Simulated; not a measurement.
Wannier-function calculation, with input and output: Sc2PN

System: Sc2PN (P4/mmm, 4 atoms in the cell).
Method: maximally localised Wannier functions of PBE bands, plane waves, PAW, no spin polarisation.

The structure was built on a prototype by a generator; it need not be a known phase. The geometry comes from this level: r2SCAN. It belongs to a series of runs on one base structure; here: metal d. Figures and captions count atoms from 1; the log counts them from 0 in places.

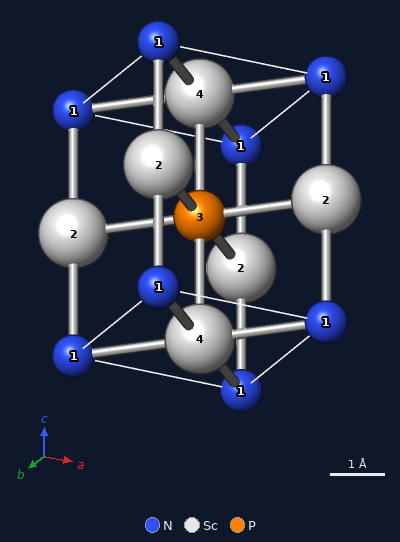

Fig. 1: The structure as given in the input (ball-and-stick view of the cell of the calculation, seen at an oblique angle; atoms are numbered from 1 in the order of the input). An atom can appear more than once, as a periodic image.

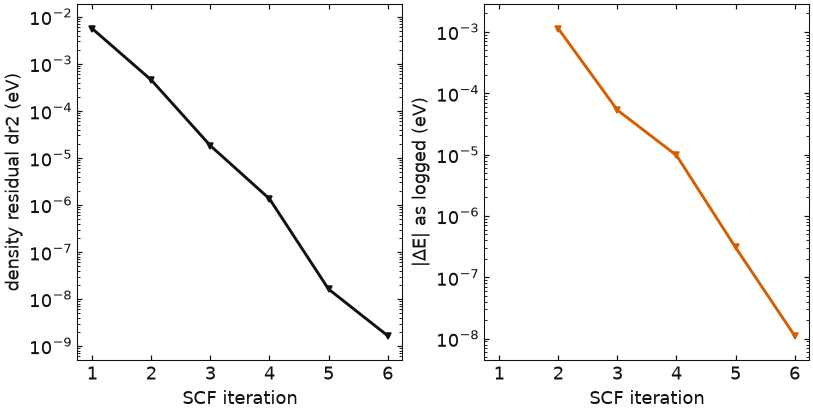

Fig. 2: Convergence of the self-consistent field: density residual dr2 and size of the energy change against the SCF iteration. The residual falls at every step.

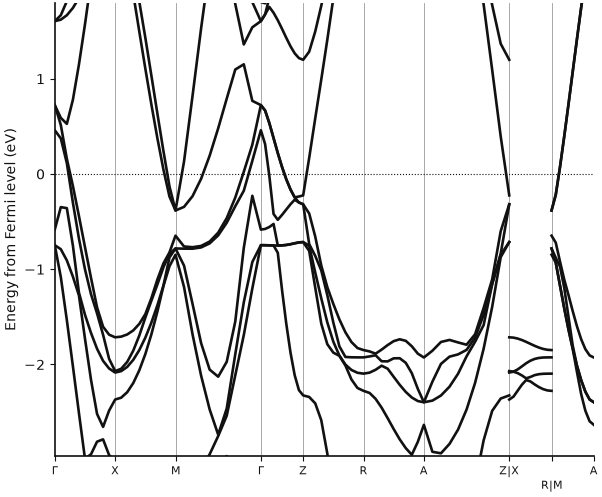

Fig. 3: Band structure along Γ–X–M–Γ–Z–R–A–Z|X–R|M–A, with energies from the Fermi level. Bands cross the Fermi level: a metal at this level of theory.

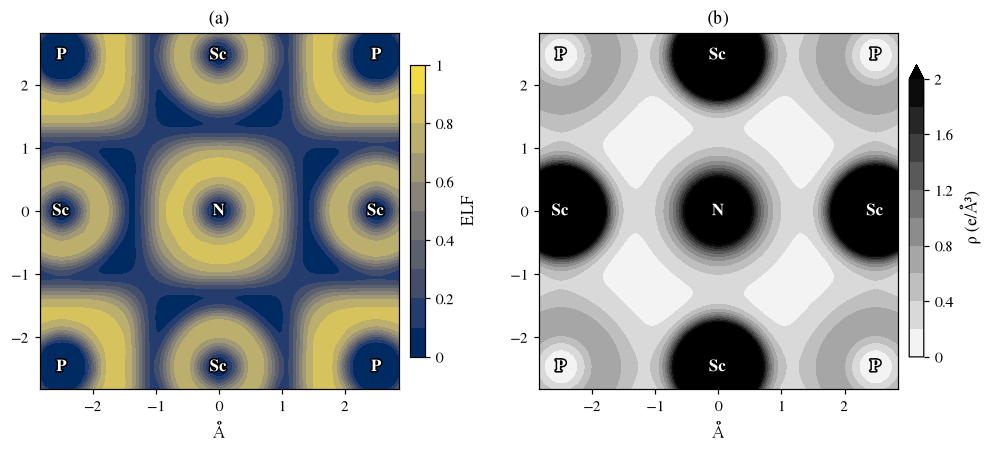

Fig. 4: (a) ELF; (b) valence electron density on the (110) plane of the conventional cell. The section cuts through N, Sc and P sites. Sc–P (2.47 Å): the density is about 0.4 e/Å³ at the midpoint; the ELF is about 0.40 at the midpoint. Sc–N (2.47 Å): ρ at the midpoint is about 0.26 e/Å³; the ELF is about 0.20 at the midpoint, which marks a largely ionic contact. Away from the nuclei the density in this plane falls to 0.11 e/Å³ at its lowest. The strong features right at Sc lie inside the PAW spheres (semicore, d or f shells) and say nothing about bonding. In a PAW calculation such maps are meaningful between the atoms, not at the nuclei.

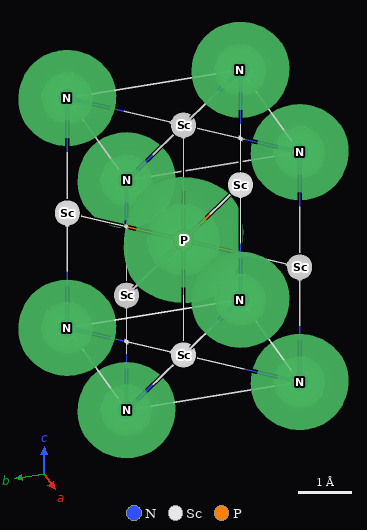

Fig. 5: Isosurface of the ELF at 0.75 (green), seen at an oblique angle. Only the valence region is drawn (cores and ρ < 0.01 e/Å³ removed). Sticks mark near contacts. The outline is the cell set on symmetry axes. Profiles from the grid: Sc–P (2.47 Å): the ELF is about 0.40 at the midpoint. Sc–N (2.47 Å): the ELF is about 0.20 at the midpoint, as expected for a contact without a shared pair.

The input and output of the run follow.

## Input
```yaml
crystal:
  lattice:
    - [3.4951560789, 0.0, 0.0]
    - [0.0, 3.4951560789, 0.0]
    - [0.0, 0.0, 4.9884601582]
  atoms:
    - { symbol: "N", position: [0.0, 0.0, 0.0] }
    - { symbol: Sc, position: [0.0, 0.0, 0.5] }
    - { symbol: P, position: [0.5, 0.5, 0.5] }
    - { symbol: Sc, position: [0.5, 0.5, 0.0] }
kpoints:
  mp_grid: { grid: [6, 6, 4] }
  band_path:
    path:
      - [[0.0, 0.0, 0.0], [-1.917950911023e-50, 0.5, -2.969761989949e-34], [0.5, 0.5, 4.384766232219e-33], [0.0, 0.0, 0.0], [-8.016787730587e-50, -1.430722876485e-50, 0.5], [-8.016787730587e-50, 0.5, 0.5], [0.5, 0.5, 0.5], [-8.016787730587e-50, -1.430722876485e-50, 0.5]]
      - [[-1.917950911023e-50, 0.5, -2.969761989949e-34], [-8.016787730587e-50, 0.5, 0.5]]
      - [[0.5, 0.5, 4.384766232219e-33], [0.5, 0.5, 0.5]]
    npoints: 10
hamiltonian:
  xc: pbe
scf:
  occupations: { method: fermi_dirac, width: 0.02 }
  n_extra_bands: 6
output:
  forces: false
  stress: false
  eigenvalues: true
  wannier:
    kmesh: [6, 6, 4]
    projections: [{ species: Sc, l: d, shell: 3 }]
    minimise: true
    write_hr: true
    conv_tol: 1.0e-08
    max_iter: 3000
  write_density: true
  write_potential: true
  elf: true
  volumetric_format: npy
```

## File wannier.win
```
! dft wannier90 interface
! projections by site (counted from 0) and shell: 1 3D, 3 3D
! states of the run's bands (counted from 1): combinations of 11-26
! their least projectability: 0.2620
num_bands = 10
num_wann  = 10
num_iter  = 2000
conv_tol = 1e-8
conv_window = 5
guiding_centres = true
write_hr = true

begin unit_cell_cart
Ang
             3.4951560789                      0.0                      0.0
                      0.0             3.4951560789                      0.0
                      0.0                      0.0             4.9884601582
end unit_cell_cart

begin atoms_frac
N                        0.0                      0.0                      0.0
Sc                       0.0                      0.0                      0.5
P                        0.5                      0.5                      0.5
Sc                       0.5                      0.5                      0.0
end atoms_frac

mp_grid = 6 6 4
```

Launch command:
```bash
dft run input.yaml --threads 4 --pin off --max-ram 3686MiB --backend cpu --events-out ev --progress --plain --runs-dir out
```

## What the program printed
```
scf.n_extra_bands = 6 over 16 filled bands (N_el = 32.0): the run solves 22 bands
Engine: dft, aarch64-unknown-linux-gnu
Pseudopotentials: kind: paw
Pseudopotential: N, paw, valence charge 5, recommended cutoff 420 eV (normal), N.paw
Pseudopotential: Sc, paw, valence charge 11, recommended cutoff 420 eV (normal), Sc.paw
Pseudopotential: P, paw, valence charge 5, recommended cutoff 420 eV (normal), P.paw
Functional definition: PBE
  parameter kappa = 0.804
  parameter beta = 0.06672455060314922
  exchange = pbe_x(kappa = kappa, mu = beta*pi^2/3)
  correlation = pbe_c(beta = beta)
Crystal: 4 atoms, lattice volume = 60.940 Å³
Basis set: ecut = 420 eV, 1213 PW (Γ)
Bands: 22, of which v1, the nominal top of the filled ones, is band 16 counted from 1 (15 counted from 0)
Symmetry: 16 space group operations
Space group: P4/mmm (ITA 123), of the structure as read, at distance tolerance 3.9e-5 Å
k-points: 30 of 144
Non-local potential: N, projectors of the file, l = 0: 2, l = 1: 2, l = 2: 1
Non-local potential: Sc, projectors of the file, l = 0: 3, l = 1: 2, l = 2: 3, l = 3: 1
Non-local potential: P, projectors of the file, l = 0: 2, l = 1: 2, l = 2: 2
PAW form: soft (Blöchl's): semilocal exchange-correlation on the pseudo side does not see the compensation charge
PAW one-centre angular grid: N, 110 points (default); XC on 64 Gauss nodes
PAW one-centre angular grid: Sc, 590 points (default); XC on 64 Gauss nodes
PAW one-centre angular grid: P, 110 points (default); XC on 64 Gauss nodes
Initial density: superposition of atomic densities (neutral atoms: chi_scale 0, normalization atom), corrected by the library's trained network
Initial wavefunctions: pseudopotential atomic-orbital guess
Functional: x = pbe(κ = 0.804, μ = 0.2195149727645171), c = pbe(β = 0.06672455060314922)
SCF iter   1: F=—  HF=-5416.576118 eV  |F-HF|=—  |Δ(HF+E_count)|=         —  Δρ=2.58e-3  dr2=5.62e-3  ethr=1.77e-3  ⟨swp⟩=6.2  Hψ=3001  notcnv=0
preconditioner: auto → none  [insulator: Δε(μ)=0.238 eV  Ē_g=7.434 eV  σ=0.020 eV  W_gap=0.76  n_scr=14 (ndim 8)  ℏωp=19.0 eV  f_vac=0.000  D(μ)=0.53/eV (n_scr^D=2)  ε∞_Penn≈7.6]
SCF iter   2: F=—  HF=-5416.574986 eV  |F-HF|=—  |Δ(HF+E_count)|=   1.13e-3  Δρ=9.66e-4  dr2=4.53e-4  ethr=1.76e-5  ⟨swp⟩=2.2  Hψ=1207  notcnv=0  defer=45
SCF iter   3: F=—  HF=-5416.575040 eV  |F-HF|=—  |Δ(HF+E_count)|=   5.31e-5  Δρ=2.35e-4  dr2=1.82e-5  ethr=1.41e-6  ⟨swp⟩=2.0  Hψ=807  notcnv=0  defer=45
SCF iter   4: F=—  HF=-5416.575049 eV  |F-HF|=—  |Δ(HF+E_count)|=   9.72e-6  Δρ=4.85e-5  dr2=1.35e-6  ethr=5.69e-8  ⟨swp⟩=2.0  Hψ=817  notcnv=0  defer=45
iter 5 did not close the SCF: its close was put off for the readings that it lacked (scf_convergence_deferred on its scf_iter line)
SCF iter   5: F=-5416.575050 eV  HF=-5416.575050 eV  |F-HF|=8.99e-9  |Δ(HF+E_count)|=   3.07e-7  Δρ=8.51e-6  dr2=1.62e-8  ethr=4.23e-9  ⟨swp⟩=2.3  Hψ=857  notcnv=0  defer=45
SCF iter   6: F=-5416.575050 eV  HF=-5416.575050 eV  |F-HF|=8.42e-10  |Δ(HF+E_count)|=   1.12e-8  Δρ=1.72e-6  dr2=1.66e-9  ethr=5.07e-11  ⟨swp⟩=4.8  Hψ=2659  notcnv=0
SCF 1 converged in 6 iterations: F = -5416.575050 eV  dr2 = 1.66e-9
  greatest PAW one-centre occupation: 0.998 electrons in one spin orbital (limit 2), on the Sc atom at site 3 (counted from 0), in its partial waves of l = 0
NSCF: frozen V_eff on 93 k-points
NSCF: frozen V_eff on 34 k-points
the Wannier pass solved 34 of the 144 points of its mesh, and has the states at the others by symmetry: states obtained by the crystal's operations at points that were solved too leave a residual of 1.98e-13 eV (read by the count's bands and the next), within 6.67e-6 eV
NSCF: frozen V_eff on 34 k-points
the Wannier pass solved 34 of the 144 points of its mesh, and has the states at the others by symmetry: states obtained by the crystal's operations at points that were solved too leave a residual of 3.71e-13 eV (read by the count's bands and the next), within 6.67e-6 eV
SCF converged after 6 iterations
Free energy (F): -5416.575050 eV
Harris-Foulkes:  -5416.575050 eV  (|F-HF|=8.42e-10)
Internal energy: -5416.574330 eV  (E = F + TS)
E sigma→0 (E₀):  -5416.574690 eV
Entropy (-TS):   -0.000719 eV (-0.180 meV/atom)
Fermi energy:    10.554387 eV
--- Per-component energies (eV) ---
  E_band       = -258.503758
  E_kinetic    = 725.041689
  E_local      = -1733.848112  (includes V_loc(G=0)·N_el)
  E_nonlocal   = 241.778803
  E_hartree    = 582.561189
  E_xc         = -334.180345
  E_vxc        = -400.635958  (∫ρ·V_xc dr)
  E_paw        = -2605.728466  (= ΣΔE_a)
  E_vpaw       = -255.963695  (= ΣTr[D̂ρ^β])
  E_aug_tail   = 0.000109  (compensation charges beyond the density's cutoff)
  E_ewald      = -2292.199197
  E_smearing   = -0.000719  (= −TS)
  E_closure    = 0.000000  (closes the sum)
  Σ components = -5416.575050   (vs F -5416.575050, Δ=0.00e0)
--- Band table (eV; the first three rows and the last of 30) ---
  k-point 0: bands = ["-38.4795", "-38.0255", "-17.2308", "-16.9995", "-16.9995", "-16.6902", "-16.6902", "-16.6285", "-2.2187", "-0.1900", "7.2695", "9.8071", "9.8071", "9.9706", "11.0136", "11.2779", "11.2779", "12.1590", "12.1590", "12.3602", "12.5563", "12.5671"]
  k-point 1: bands = ["-38.4790", "-38.0258", "-17.2262", "-16.9967", "-16.9967", "-16.6930", "-16.6930", "-16.6424", "-2.0670", "-0.1677", "7.0627", "9.3385", "9.8049", "9.8049", "10.1250", "10.6287", "10.6287", "12.0786", "12.6077", "13.1312", "13.1312", "13.7821"]
  k-point 2: bands = ["-38.4786", "-38.0261", "-17.2213", "-16.9938", "-16.9938", "-16.6959", "-16.6959", "-16.6566", "-1.8982", "-0.1617", "7.0091", "8.2300", "9.8397", "9.8397", "10.2364", "10.2364", "10.3298", "11.7534", "12.6647", "13.8962", "14.0205", "14.0205"]
  k-point 29: bands = ["-38.4617", "-38.0048", "-17.1976", "-17.0902", "-17.0902", "-16.8256", "-16.8256", "-16.6286", "-1.4535", "1.1013", "7.5488", "7.5488", "7.9209", "8.1577", "8.1577", "8.6278", "12.9749", "12.9749", "13.7535", "13.7535", "14.4196", "14.6386"]
Wannier search: line search 1 of at most 3000: gauge-dependent spread (as the search counts it) 0.4346866 Å², largest recent change 8.1e-2 Å² and fall left 4.8e-5 Å² against conv_tol 1.0e-8 Å², 0 stops escaped
```

## File wannier.spreads.toml
```
omega_i_ang2 = 21.632099872343574
omega_d_ang2 = 0.0000000000000000000000019928575508707747
omega_od_ang2 = 0.43461620675807655
omega_total_ang2 = 22.06671607910165
least_projectability = 0.26195815155845986
b_vectors_match_mmn = true
n_iter = 8
converged = true
rejected_fitted_steps = 0

[[wannier]]
r = [1.747578039449995, 1.747578039450004, 0.000000000000009184348970635336]
spread = 1.5482026750366762

[[wannier]]
r = [1.7475780394499978, 1.7475780394499987, 0.000000000000002103547018207649]
spread = 1.8773031852234325

[[wannier]]
r = [1.7475780394500209, 1.7475780394500149, -0.00000000000003182565792311583]
spread = 1.8845881187717222

[[wannier]]
r = [1.7475780394500369, 1.7475780394500193, 0.0000000000000703278389719719]
spread = 1.8845881188448494

[[wannier]]
r = [-0.000000000000005260599161004749, 0.000000000000004268485266961504, 2.4942300791000425]
spread = 1.9692640171726516

[[wannier]]
r = [-0.000000000000002350956405134035, 0.0000000000000049045372981502185, 2.494230079100021]
spread = 1.9692640173034333

[[wannier]]
r = [0.0000000000000004802200820968986, 0.0000000000000009575335410356901, 2.4942300791000065]
spread = 2.110582457680355

[[wannier]]
r = [0.000000000000005309067808794193, -0.000000000000013482416429467331, 2.4942300791000034]
spread = 2.482183410761478

[[wannier]]
r = [1.7475780394500202, 1.7475780394499525, 0.000000000000017215575296617796]
spread = 3.024349942666481

[[wannier]]
r = [0.00000000000011410915926894627, 0.00000000000018101515126146013, 2.4942300791000553]
spread = 3.3163901356403853

[[curvature_check]]
after_line_search = 8
omega_tilde_before_ang2 = 0.43461620675807655
krylov_steps = 29
lowest_ritz_value_ang2 = 0.016408350369065468
residual_ang2 = 1.6437436209339055e-10
settled = true
outcome = "no-negative-curvature"
```

## Results in brief

```json
{"quantity": "outcome", "value": "converged"}
{"quantity": "space group (tolerance 0.01 Å)", "value": "P4/mmm (123)"}
{"quantity": "electrons treated", "value": "32"}
{"quantity": "free energy", "value": "−5416.5750 eV"}
{"quantity": "total spread of the Wannier functions", "value": "22.067 Å²"}
{"quantity": "Fermi energy", "value": "10.554 eV"}
{"quantity": "band gap", "value": "none (metallic)"}
{"quantity": "hardware", "value": "4 threads of Arm Neoverse V2, 24 GiB of memory available, shared host"}
{"quantity": "wall time", "value": "3.1 s (CPU time 11 s)"}
{"quantity": "peak memory", "value": "0.38 GiB"}
```
